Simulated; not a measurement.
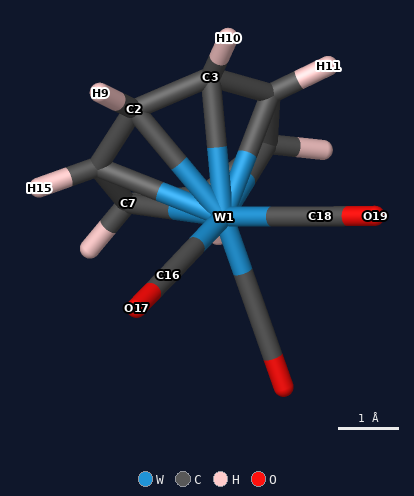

*The structure (stick view, seen at a tilt; atoms are numbered from 1 in the order of the input). Sticks mark near contacts.*

Bond lengths as drawn: C–C 1.41 to 1.43 Å, C–H 1.09 Å, C–O 1.14 to 1.15 Å and C–W 2.03 to 2.38 Å.

# Single-point calculation, with input and output: C10H7O3W (charge +1)

C10H7O3W, charge +1, set up with RKS wPBEh/def2-mTZVP.

The geometry comes from this level: r2SCAN-D4/def2-SVP.

The input
```yaml
crystal:
  periodic: [true, true, true]
  atoms:
    - {symbol: W, position_ang: [-0.003837, -0.004608, -0.646920]}
    - {symbol: C, position_ang: [1.399069, 0.866702, 1.059052]}
    - {symbol: C, position_ang: [0.218802, 1.633778, 1.063729]}
    - {symbol: C, position_ang: [-1.134416, 1.170519, 1.048727]}
    - {symbol: C, position_ang: [-1.631943, -0.152062, 1.088545]}
    - {symbol: C, position_ang: [-0.879026, -1.356648, 1.050654]}
    - {symbol: C, position_ang: [0.532294, -1.550010, 1.086842]}
    - {symbol: C, position_ang: [1.535368, -0.558854, 1.056136]}
    - {symbol: H, position_ang: [2.332761, 1.429026, 0.963392]}
    - {symbol: H, position_ang: [0.349964, 2.715904, 0.972166]}
    - {symbol: H, position_ang: [-1.892305, 1.953355, 0.942407]}
    - {symbol: H, position_ang: [-2.717245, -0.261490, 1.012603]}
    - {symbol: H, position_ang: [-1.470581, -2.271955, 0.945150]}
    - {symbol: H, position_ang: [0.875240, -2.585582, 1.010504]}
    - {symbol: H, position_ang: [2.560660, -0.928805, 0.955881]}
    - {symbol: C, position_ang: [1.588477, -0.015390, -1.920136]}
    - {symbol: O, position_ang: [2.489408, -0.022444, -2.625657]}
    - {symbol: C, position_ang: [-0.817033, 1.361553, -1.920160]}
    - {symbol: O, position_ang: [-1.278835, 2.134497, -2.626854]}
    - {symbol: C, position_ang: [-0.801913, -1.386819, -1.907498]}
    - {symbol: O, position_ang: [-1.254878, -2.170679, -2.608573]}
basis:
  gaussian: {orbitals: def2-mTZVP, nuclear_model: gaussian}
total_charge: 1
hamiltonian: {xc: {name: wPBEh}}
scf: {lower_state_search: light}
```

Command:
```bash
dft run in.yaml --threads 4 --pin off --events-out ev --progress --plain --max-ram 6963MiB
```

What the program printed
```
Error: YAML parse error: error: line 2 column 3: crystal: missing field `lattice` (a structure is typed as `lattice` and `atoms`, a molecule's as `atoms` in Å alone, or read from a run's directory, `checkpoint`)
 --> <input>:2:3
  |
1 | crystal:
2 |   periodic: [true, true, true]
  |   ^ crystal: missing field `lattice` (a structure is typed as `lattice` and `atoms`, a molecule's as `atoms` in Å alone, or read from a run's directory, `checkpoint`)
3 |   atoms:
4 |     - {symbol: W, position_ang: [-0.003837, -0.004608, -0.646920]}
  |
```

Outcome

```csv
quantity,value
outcome,refused by the program
hardware,"4 threads of Arm Neoverse V2, 23 GiB of memory available, shared host"
```

Diagnosis

This input holds a deliberate fault: periodic. The program refused the input: “YAML parse error: error: line 2 column 3: crystal: missing field `lattice` (a structure is typed as `lattice` and `atoms`, a molecule's as `atoms` in Å alone, or read from a run's directory, `checkpoint`) --> <input>:2:3 | 1 | crystal: 2 | periodic: [true, true, true] | ^ crystal: missing field `lattice` (a structure …”

Timing: the run behind this (21 atoms in its input) lasted 0.05 s of wall time on 4 threads of Arm Neoverse V2. The machine was shared with other jobs. The program was a development build.
